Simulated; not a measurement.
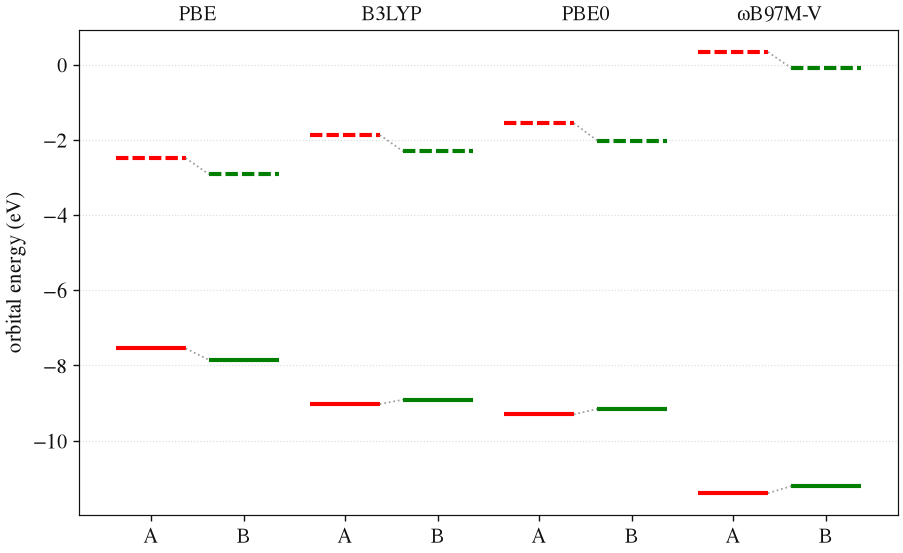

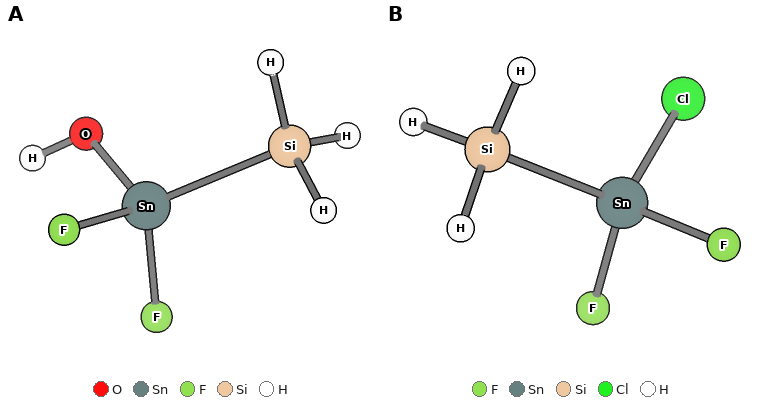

One change: A, SnSiH₄OF₂ (SMILES [OH][Sn]([F])([F])[SiH3]), becomes B, SnSiH₃ClF₂ (SMILES [F][Sn]([F])([SiH3])[Cl]). OH on Sn is replaced by Cl. HOMO (solid) and LUMO (dashed) computed in def2-TZVPP at PBE0-D4/def2-TZVP geometries, both minima by their frequencies, gas phase. Empty levels above zero depend strongly on the basis.

What does the change do to HOMO and LUMO?

Answer. PBE: the HOMO falls by 0.31 eV, the LUMO falls by 0.43 eV, and the separation goes from 5.06 to 4.93 eV. B3LYP: the HOMO rises by 0.11 eV, the LUMO falls by 0.43 eV, and the separation goes from 7.15 to 6.60 eV. PBE0: the HOMO rises by 0.15 eV, the LUMO falls by 0.46 eV, and the separation goes from 7.74 to 7.14 eV. ωB97M-V: the HOMO rises by 0.19 eV, the LUMO falls by 0.43 eV, and the separation goes from 11.73 to 11.12 eV.

Do the functionals agree on the effect?

Answer. Not on every direction; the HOMO shift lies between −0.31 and 0.19 eV and the LUMO shift between −0.46 and −0.43 eV, while the separations themselves differ by up to 6.7 eV between functionals.

Note: core potentials past krypton; spin-orbit coupling is left out, and with Sn it can shift these values.
